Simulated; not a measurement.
# Gap series from Pd(100) / 4.0 Å vacuum / Pd(100)

Aim: how fast does the conductance fall with the vacuum gap, starting from Pd(100) / 4.0 Å vacuum / Pd(100)?

Main program and level: unnamed code; plane-wave DFT, PBE, PAW files; density and current solved under bias between two reservoirs (Landauer), atoms on ideal sites; PAW set soft_1.

### Step 1. The starting structure

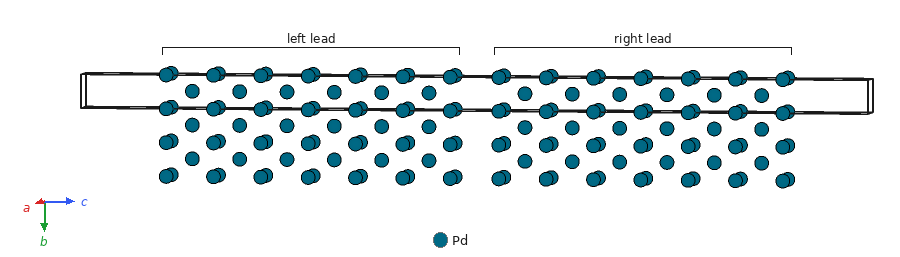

The cell as given, from the side, with the c axis across the page (palladium blue). 1×3×1 cells are drawn. Some periodic images of atoms are drawn too.

The cell holds 26 atoms: 26 Pd. Its edges and angles: a = 2.751 Å, b = 2.751 Å, c = 64.678 Å, α = 90.0°, β = 90.0°, γ = 90.0°. It derives from Pd. Regions: left lead, 13 atoms (13 Pd); right lead, 13 atoms (13 Pd). Vacuum lies along c.

### Step 2. Gap of 4.0 Å

The density is solved on a 7×7 mesh with one point along the slab's normal, since vacuum closes the cell; the transmission takes a finer 16×16 mesh, because tunnelling weighs small parts of the zone. The current is taken at 300 K, and the energy step of 0.036 eV resolves that Fermi function; the density is filled with the wider smearing of 0.1 eV, which the coarser mesh needs. The outer part of each lead acts as a reservoir.

input.yaml

```yaml
crystal:
  lattice:
    - [2.7505039575, 0.0, 0.0]
    - [0.0, 2.7505039575, 0.0]
    - [0.0, 0.0, 64.6776]
  atoms:
    - { symbol: Pd, position: [0.0, 0.0, 0.1082291241] }
    - { symbol: Pd, position: [0.5, 0.5, 0.1382998132] }
    - { symbol: Pd, position: [0.0, 0.0, 0.1683705023] }
    - { symbol: Pd, position: [0.5, 0.5, 0.1984411914] }
    - { symbol: Pd, position: [0.0, 0.0, 0.2285118805] }
    - { symbol: Pd, position: [0.5, 0.5, 0.2585825695] }
    - { symbol: Pd, position: [0.0, 0.0, 0.2886532586] }
    - { symbol: Pd, position: [0.5, 0.5, 0.3187239477] }
    - { symbol: Pd, position: [0.0, 0.0, 0.3487946368] }
    - { symbol: Pd, position: [0.5, 0.5, 0.3788653259] }
    - { symbol: Pd, position: [0.0, 0.0, 0.4089360149] }
    - { symbol: Pd, position: [0.5, 0.5, 0.439006704] }
    - { symbol: Pd, position: [0.0, 0.0, 0.4690773931] }
    - { symbol: Pd, position: [0.0, 0.0, 0.5309226069] }
    - { symbol: Pd, position: [0.5, 0.5, 0.560993296] }
    - { symbol: Pd, position: [0.0, 0.0, 0.5910639851] }
    - { symbol: Pd, position: [0.5, 0.5, 0.6211346741] }
    - { symbol: Pd, position: [0.0, 0.0, 0.6512053632] }
    - { symbol: Pd, position: [0.5, 0.5, 0.6812760523] }
    - { symbol: Pd, position: [0.0, 0.0, 0.7113467414] }
    - { symbol: Pd, position: [0.5, 0.5, 0.7414174305] }
    - { symbol: Pd, position: [0.0, 0.0, 0.7714881195] }
    - { symbol: Pd, position: [0.5, 0.5, 0.8015588086] }
    - { symbol: Pd, position: [0.0, 0.0, 0.8316294977] }
    - { symbol: Pd, position: [0.5, 0.5, 0.8617001868] }
    - { symbol: Pd, position: [0.0, 0.0, 0.8917708759] }
kpoints:
  mp_grid: { grid: [7, 7, 1] }
hamiltonian:
  xc: pbe
  pseudopotentials: { kind: paw, paw: { folder: soft_1 } }
scf:
  occupations: { method: fermi_dirac, width: 0.1 }
  max_iter: 80
output:
  current_voltage:
    leads: [[5, 7], [18, 20]]
    bias: [0.4, 0.8]
    kmesh: [16, 16]
    de: 0.036
    electrode_ends: [12, 13]
  write_potential: true
  write_density: true
  volumetric_format: npy
  elf: true
```

Launch:

```bash
$ dft run input.yaml --threads 4 --pin off --max-ram 15360MiB --backend cpu --events-out ev --progress --plain --runs-dir out
```

Numbers of over 12 decimals in the logs are rounded to 6 here.

Log:

```text
Engine: dft, x86_64-unknown-linux-gnu
Pseudopotentials: kind: paw
Pseudopotential: Pd, paw, valence charge 18, recommended cutoff 420 eV (normal), soft_1/Pd.paw
Functional definition: PBE
  parameter kappa = 0.804
  parameter beta = 0.066725
  exchange = pbe_x(kappa = kappa, mu = beta*pi^2/3)
  correlation = pbe_c(beta = beta)
Crystal: 26 atoms, lattice volume = 489.304 Å³
Basis set: ecut = 420 eV, 9757 PW (Γ)
Bands: 281, of which v1, the nominal top of the filled ones, is band 234 counted from 1 (233 counted from 0)
Symmetry: 16 space group operations
Space group: P4/mmm (ITA 123), of the structure as read, at distance tolerance 7.9e-5 Å
k-points: 10 of 49
Non-local potential: Pd, projectors of the file, l = 0: 2, l = 1: 2, l = 2: 2, l = 3: 1
PAW form: soft (Blöchl's): semilocal exchange-correlation on the pseudo side does not see the compensation charge
PAW one-centre angular grid: Pd, 590 points (default); XC on 64 Gauss nodes
Initial density: superposition of atomic densities (neutral atoms: chi_scale 0, normalization atom)
Initial wavefunctions: pseudopotential atomic-orbital guess
Functional: x = pbe(κ = 0.804, μ = 0.219515), c = pbe(β = 0.066725)
SCF iter   1: F=—  HF=-181317.624156 eV  |F-HF|=—  |Δ(HF+E_count)|=         —  Δρ=1.38e-1  dr2=1.54e2  ethr=3.10e-3  ⟨swp⟩=5.3  Hψ=10803  notcnv=0  defer=150
preconditioner: auto → LDOS  [metal: Δε(μ)=0.007 eV  Ē_g=7.612 eV  σ=0.100 eV  W_gap=0.02  n_scr=170 (ndim 8)  ℏωp=27.1 eV  f_vac=0.203  D(μ)=50.88/eV (n_scr^D=624)  β→1.0]
SCF iter   2: F=—  HF=-181335.591545 eV  |F-HF|=—  |Δ(HF+E_count)|=    1.80e1  Δρ=1.86e-1  dr2=1.55e2  ethr=3.10e-3  ⟨swp⟩=3.3  Hψ=7367  notcnv=0  defer=211
SCF iter   3: F=—  HF=-181294.655997 eV  |F-HF|=—  |Δ(HF+E_count)|=    4.09e1  Δρ=3.25e-2  dr2=6.41e0  ethr=3.10e-3  ⟨swp⟩=2.2  Hψ=5792  notcnv=0  defer=285
SCF iter   4: F=—  HF=-181293.705721 eV  |F-HF|=—  |Δ(HF+E_count)|=   9.50e-1  Δρ=5.98e-3  dr2=7.86e-1  ethr=1.37e-3  ⟨swp⟩=2.5  Hψ=4254  notcnv=0  defer=270
SCF iter   5: F=—  HF=-181293.609199 eV  |F-HF|=—  |Δ(HF+E_count)|=   9.65e-2  Δρ=2.11e-3  dr2=1.36e-1  ethr=1.68e-4  ⟨swp⟩=2.3  Hψ=3979  notcnv=0  defer=270
SCF iter   6: F=—  HF=-181293.610244 eV  |F-HF|=—  |Δ(HF+E_count)|=   1.04e-3  Δρ=1.29e-3  dr2=3.00e-2  ethr=2.90e-5  ⟨swp⟩=2.0  Hψ=3703  notcnv=0  defer=270
SCF iter   7: F=—  HF=-181293.608275 eV  |F-HF|=—  |Δ(HF+E_count)|=   1.97e-3  Δρ=5.17e-4  dr2=1.19e-2  ethr=6.42e-6  ⟨swp⟩=2.0  Hψ=3665  notcnv=0  defer=270
SCF iter   8: F=—  HF=-181293.608036 eV  |F-HF|=—  |Δ(HF+E_count)|=   2.39e-4  Δρ=3.27e-4  dr2=2.70e-3  ethr=2.55e-6  ⟨swp⟩=1.8  Hψ=2805  notcnv=0  defer=270
SCF iter   9: F=—  HF=-181293.608041 eV  |F-HF|=—  |Δ(HF+E_count)|=   5.11e-6  Δρ=1.51e-4  dr2=1.05e-3  ethr=5.77e-7  ⟨swp⟩=2.0  Hψ=3646  notcnv=0  defer=270
SCF iter  10: F=—  HF=-181293.608042 eV  |F-HF|=—  |Δ(HF+E_count)|=   1.24e-6  Δρ=4.64e-5  dr2=5.94e-5  ethr=2.24e-7  ⟨swp⟩=1.6  Hψ=2693  notcnv=0  defer=270
SCF iter  11: F=—  HF=-181293.607547 eV  |F-HF|=—  |Δ(HF+E_count)|=   4.96e-4  Δρ=2.60e-5  dr2=9.25e-6  ethr=1.27e-8  ⟨swp⟩=2.1  Hψ=3960  notcnv=0  defer=270
SCF iter  12: F=—  HF=-181293.607546 eV  |F-HF|=—  |Δ(HF+E_count)|=   5.80e-7  Δρ=1.09e-5  dr2=1.99e-6  ethr=1.98e-9  ⟨swp⟩=1.8  Hψ=3035  notcnv=0  defer=270
SCF iter  13: F=—  HF=-181293.607546 eV  |F-HF|=—  |Δ(HF+E_count)|=   2.37e-8  Δρ=5.38e-6  dr2=4.40e-7  ethr=4.26e-10  ⟨swp⟩=1.8  Hψ=3065  notcnv=0  defer=270
SCF iter  14: F=-181293.607546 eV  HF=-181293.607546 eV  |F-HF|=6.94e-8  |Δ(HF+E_count)|=   1.29e-8  Δρ=1.99e-6  dr2=7.36e-8  ethr=2.14e-11  ⟨swp⟩=12.0  Hψ=10579  notcnv=0
SCF 1 converged in 14 iterations: F = -181293.607546 eV  dr2 = 7.36e-8
  greatest PAW one-centre occupation: 0.999 electrons in one spin orbital (limit 2), on the Pd atom at site 25 (counted from 0), in its partial waves of l = 0
bias +0 V, iteration  1: dr2 3.14e-1 eV, mean Fermi level 14.3243 eV
bias +0 V, iteration  2: dr2 1.09e-2 eV, mean Fermi level 14.3225 eV
bias +0 V, iteration  3: dr2 6.69e-3 eV, mean Fermi level 14.3251 eV
bias +0 V, iteration  4: dr2 7.85e-4 eV, mean Fermi level 14.3239 eV
bias +0 V, iteration  5: dr2 2.18e-4 eV, mean Fermi level 14.3244 eV
bias +0 V, iteration  6: dr2 1.50e-5 eV, mean Fermi level 14.3244 eV
bias +0 V, iteration  7: dr2 3.92e-6 eV, mean Fermi level 14.3244 eV
bias +0 V, iteration  8: dr2 9.49e-7 eV, mean Fermi level 14.3244 eV
bias +0 V, iteration  9: dr2 1.31e-7 eV, mean Fermi level 14.3244 eV
bias +0 V, iteration 10: dr2 2.03e-8 eV, mean Fermi level 14.3244 eV
bias +0.4 V, iteration  1: dr2 1.60e3 eV, mean Fermi level 14.3710 eV
bias +0.4 V, iteration  2: dr2 4.09e2 eV, mean Fermi level 14.3266 eV
bias +0.4 V, iteration  3: dr2 7.30e0 eV, mean Fermi level 14.3309 eV
bias +0.4 V, iteration  4: dr2 1.05e0 eV, mean Fermi level 14.3244 eV
bias +0.4 V, iteration  5: dr2 7.02e-2 eV, mean Fermi level 14.3239 eV
bias +0.4 V, iteration  6: dr2 1.60e-2 eV, mean Fermi level 14.3239 eV
bias +0.4 V, iteration  7: dr2 2.57e-4 eV, mean Fermi level 14.3239 eV
bias +0.4 V, iteration  8: dr2 2.24e-4 eV, mean Fermi level 14.3242 eV
bias +0.4 V, iteration  9: dr2 1.33e-4 eV, mean Fermi level 14.3240 eV
bias +0.4 V, iteration 10: dr2 7.98e-5 eV, mean Fermi level 14.3240 eV
bias +0.4 V, iteration 11: dr2 2.55e-6 eV, mean Fermi level 14.3240 eV
bias +0.4 V, iteration 12: dr2 7.38e-7 eV, mean Fermi level 14.3240 eV
bias +0.4 V, iteration 13: dr2 1.66e-6 eV, mean Fermi level 14.3240 eV
bias +0.4 V, iteration 14: dr2 6.19e-7 eV, mean Fermi level 14.3240 eV
bias +0.4 V, iteration 15: dr2 7.24e-8 eV, mean Fermi level 14.3240 eV
bias +0.8 V, iteration  1: dr2 4.67e-1 eV, mean Fermi level 14.3272 eV
bias +0.8 V, iteration  2: dr2 1.32e0 eV, mean Fermi level 14.3267 eV
bias +0.8 V, iteration  3: dr2 1.42e0 eV, mean Fermi level 14.3256 eV
bias +0.8 V, iteration  4: dr2 1.72e-1 eV, mean Fermi level 14.3257 eV
bias +0.8 V, iteration  5: dr2 7.23e-3 eV, mean Fermi level 14.3264 eV
bias +0.8 V, iteration  6: dr2 2.08e-3 eV, mean Fermi level 14.3263 eV
bias +0.8 V, iteration  7: dr2 1.95e-3 eV, mean Fermi level 14.3264 eV
bias +0.8 V, iteration  8: dr2 1.45e-4 eV, mean Fermi level 14.3264 eV
bias +0.8 V, iteration  9: dr2 5.57e-5 eV, mean Fermi level 14.3264 eV
bias +0.8 V, iteration 10: dr2 6.07e-5 eV, mean Fermi level 14.3263 eV
bias +0.8 V, iteration 11: dr2 3.73e-5 eV, mean Fermi level 14.3263 eV
bias +0.8 V, iteration 12: dr2 2.16e-5 eV, mean Fermi level 14.3263 eV
bias +0.8 V, iteration 13: dr2 7.25e-6 eV, mean Fermi level 14.3264 eV
bias +0.8 V, iteration 14: dr2 3.80e-6 eV, mean Fermi level 14.3264 eV
bias +0.8 V, iteration 15: dr2 1.27e-6 eV, mean Fermi level 14.3264 eV
bias +0.8 V, iteration 16: dr2 1.11e-6 eV, mean Fermi level 14.3263 eV
bias +0.8 V, iteration 17: dr2 2.42e-7 eV, mean Fermi level 14.3263 eV
bias +0.8 V, iteration 18: dr2 3.04e-7 eV, mean Fermi level 14.3263 eV
bias +0.8 V, iteration 19: dr2 6.20e-8 eV, mean Fermi level 14.3263 eV
transmission: 180 of 1800 steps passed
transmission: 360 of 1800 steps passed
[...]
transmission: 1800 of 1800 steps passed
WARN: The output density's exchange-correlation potential varies sharply where the density is thin. Do not read a vacuum level from v_tot or v_xc, or from such a field of the output density. On a cell that repeats whose density bears no net charge and no dipole along the vacuum's axis use v_es (v_loc + v_h of the components); under efield.dipole_correction with no amplitude use v_es + v_field, which holds any externa [...]
SCF converged after 14 iterations
Free energy (F): -181293.607546 eV
Harris-Foulkes:  -181293.607546 eV  (|F-HF|=6.94e-8)
Internal energy: -181291.943396 eV  (E = F + TS)
E sigma→0 (E₀):  -181292.775471 eV
Entropy (-TS):   -1.664150 eV (-64.006 meV/atom)
Fermi energy:    14.320370 eV
--- Per-component energies (eV) ---
  E_band       = -6098.450329
  E_kinetic    = 11670.044406
  E_local      = -894705.632977  (includes V_loc(G=0)·N_el)
  E_nonlocal   = 9640.578161
  E_hartree    = 441473.019804
  E_xc         = -3600.767679
  E_vxc        = -4553.534061  (∫ρ·V_xc dr)
  E_paw        = -99084.647083  (= ΣΔE_a)
  E_vpaw       = -11096.076078  (= ΣTr[D̂ρ^β])
  E_aug_tail   = 0.006290  (compensation charges beyond the density's cutoff)
  E_ewald      = 353315.455683
  E_smearing   = -1.664150  (= −TS)
  E_closure    = 0.000000  (closes the sum)
  Σ components = -181293.607546   (vs F -181293.607546, Δ=0.00e0)
--- Band table (eV; the first three rows and the last of 10) ---
  k-point 0: bands = [... 230 lower, 13.9775, 13.9776, 14.0947, 14.0948, 14.1835, 14.1836, 14.2310, 14.2310, ... 43 higher]
  k-point 1: bands = [... 230 lower, 13.7587, 13.8250, 13.9165, 13.9168, 13.9906, 13.9925, 14.0811, 14.0844, ... 43 higher]
  k-point 2: bands = [... 230 lower, 13.9098, 13.9374, 14.0535, 14.0543, 14.1037, 14.1062, 14.1844, 14.1850, ... 43 higher]
  k-point 9: bands = [... 230 lower, 14.6581, 14.6585, 14.6706, 14.6707, 16.7552, 16.7674, 17.2985, 17.3325, ... 43 higher]
--- Current–voltage curve ---
  leads      : [5, 7] from 7.00 to 30.34 and [18, 20] from 34.34 to 57.68 Å, reservoirs outside 21.85 and 42.83
  electrodes : end at 30.34 and 34.34 Å
  density    : 316 bands, filled at a thermal energy of 1.000e-1 eV; current at 300 K
  bias (V)   current (A)   every other point   every other energy   edges, levels   drop (V)   electrons moved   misfit (meV)   iterations
        +0      0.0000e0            0.0000e0             0.0000e0        0.0000e0     +0.000            0.00e0           39.3   10
      +0.4     8.3236e-6           8.2809e-6            8.3296e-6       2.2929e-7     +0.371           7.04e-3           42.3   15
      +0.8     1.7011e-5           1.6389e-5            1.6988e-5       3.2733e-8     +0.737           1.30e-2           50.6   19
  At 0 V the conductance is 2.2848e-5 S, 3.0201e14 S/m².
```

Elapsed: 20 min, on 4 threads of Intel Xeon Platinum 8259CL at 2.50GHz (Skylake/Cascade Lake), shared host; peak memory 4.8 GiB.

Numbers from this step:

| Quantity | Value |
| --- | --- |
| free energy | -181293.6075 eV |
| energy at zero smearing | -181292.7755 eV |
| Fermi energy | 14.32 eV |
| conductance at 0 V | 3.02e14 S/m² |
| conductance at 0 V per cell | 0.2949 G₀ |
| current at 0.4 V | 8.32e-6 A |
| voltage drop at 0.4 V | 0.3710 V |
| current at 0.8 V | 1.70e-5 A |
| voltage drop at 0.8 V | 0.7370 V |
| cell area | 7.565 Å² |
| I/V at the lowest positive bias, per cell | 0.2686 G₀ |

Cell area 7.565 Å². Current through one cell, I against bias:

```csv
bias (V),"current through one cell, I (μA)"
0.000,0
0.400,8.32
0.800,17.0
```

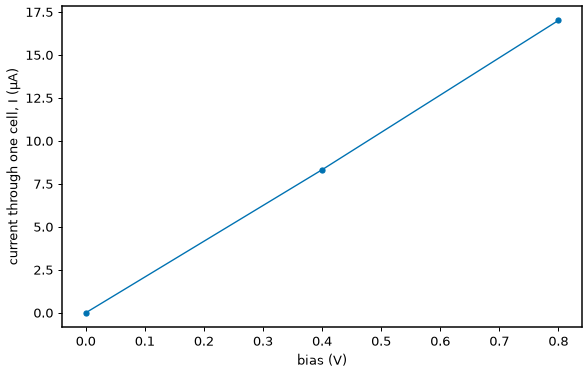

Current through one cell, I against bias.

Curves for up to five of the biases; the window between the two Fermi levels is ±V/2. Table of transmission per spin, zone mean by energy, zero at the mean Fermi level; read off at these points:

```csv
energy (eV),0 V,0.4 V,0.8 V
-0.684,-,-,0.349
-0.540,-,-,0.323
-0.396,-,0.376,0.270
-0.216,0.432,0.313,0.296
-0.072,0.341,0.274,0.279
0.000,0.279,0.271,0.288
0.072,0.265,0.262,0.274
0.180,0.263,0.252,0.271
0.216,0.259,0.256,0.267
0.252,0.262,0.255,0.255
0.396,-,0.256,0.255
0.540,-,-,0.262
0.684,-,-,0.269
```

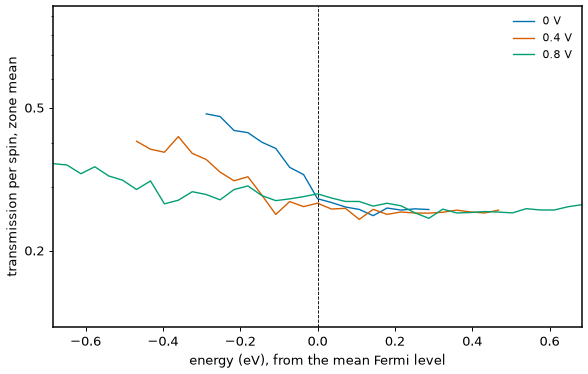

Transmission per spin, zone mean, plotted against energy.

Open channels of the leads at 0 V, zone mean against energy, zero at the Fermi level:

| energy (eV) | channels left | channels right |
| --- | --- | --- |
| -0.288 | 2.36 | 2.36 |
| -0.252 | 2.42 | 2.42 |
| -0.216 | 2.27 | 2.27 |
| -0.180 | 2.30 | 2.30 |
| -0.144 | 2.27 | 2.27 |
| -0.108 | 2.06 | 2.06 |
| -0.072 | 1.95 | 1.95 |
| -0.036 | 1.60 | 1.60 |
| 0.000 | 1.44 | 1.44 |
| 0.036 | 1.21 | 1.21 |
| 0.072 | 1.04 | 1.04 |
| 0.108 | 1.04 | 1.04 |
| 0.144 | 0.957 | 0.957 |
| 0.180 | 1.02 | 1.02 |
| 0.216 | 0.863 | 0.863 |
| 0.252 | 0.785 | 0.785 |
| 0.288 | 0.676 | 0.676 |

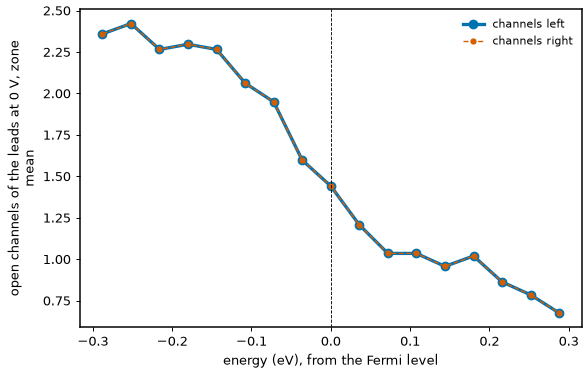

Open channels of the leads at 0 V, zone mean against energy.

Hartree potential energy less that at 0 V, planar mean against z:

```
z (Å)  0.4 V (eV)  0.8 V (eV)
    5       0.179       0.359
   10       0.198       0.399
   15       0.194       0.391
   20       0.182       0.366
   25       0.186       0.369
   30       0.180       0.342
   35      -0.177      -0.350
   40      -0.191      -0.380
   45      -0.183      -0.366
   50      -0.195      -0.388
   55      -0.198      -0.394
   60      -0.164      -0.327
```

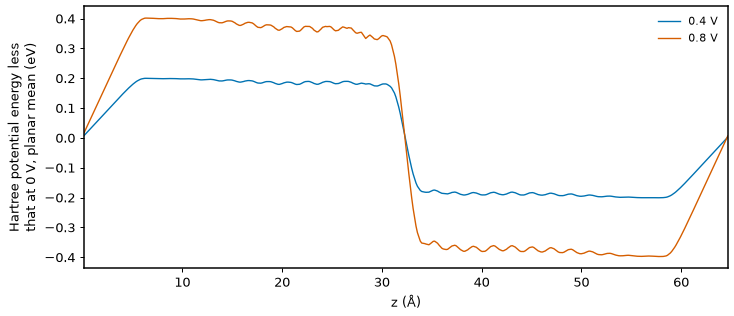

Hartree potential energy less that at 0 V, planar mean against z.

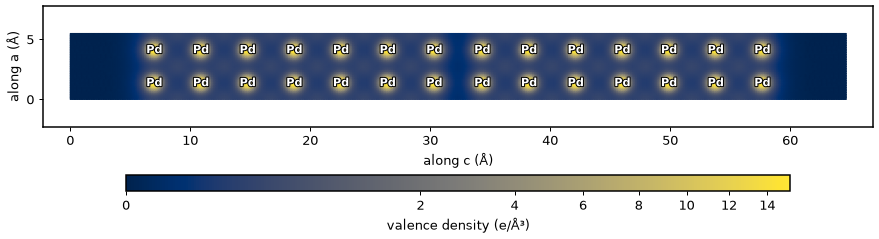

Valence density in the ca plane at fractional y = 0.000, with atoms of Pd within 0.2 Å of it. It is the smooth field of the valence electrons, not physical close to the nuclei. The map starts off the cell's origin, so that atoms lie inside it. The colour scale is stretched toward low values.

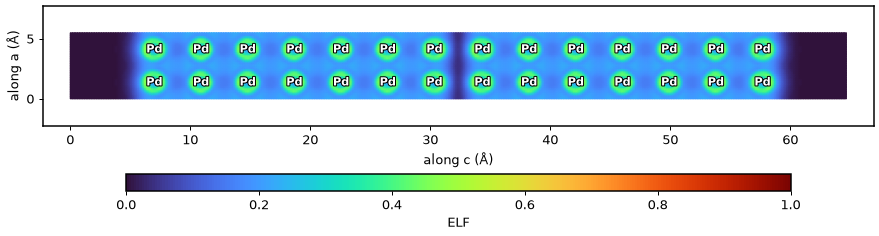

ELF in the ca plane at fractional y = 0.000, with atoms of Pd within 0.2 Å of it. It is the smooth field of the valence electrons, not physical close to the nuclei. The map starts off the cell's origin, so that atoms lie inside it.

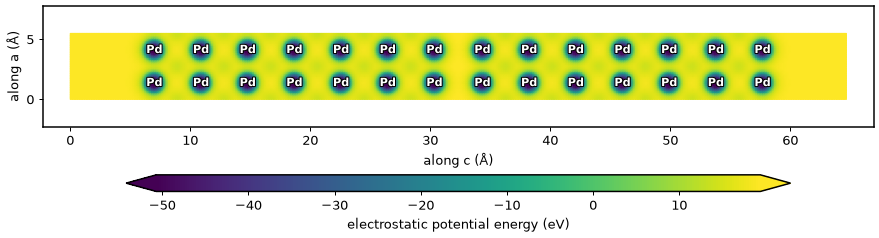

Electrostatic potential energy in the ca plane at fractional y = 0.000, with atoms of Pd within 0.2 Å of it. With pseudopotentials it is smooth inside the atoms' cores, unlike the true potential. The map starts off the cell's origin, so that atoms lie inside it.

I/V at 0.4 V is 0.2686 G0 per cell.

By hand: at 0.8 V the transmission averages 0.275 per spin between −V/2 and V/2, so I ≈ G0 T V = 7.748×10⁻⁵ S × 0.275 × 0.8 V = 1.7e-5 A, against 1.7e-5 A from the program's sum.

(Continued in part 2 of 2.)

[Logs are printed without paths, hosts, clocks, repeated set-up lines and the standing remarks that a program may print on its own settings, such as how far it seeks lower states.]

[Hosts, paths, dates, database ids (printed as entryN), source tags and the programs' standing remarks are cut or masked in the printed files.]
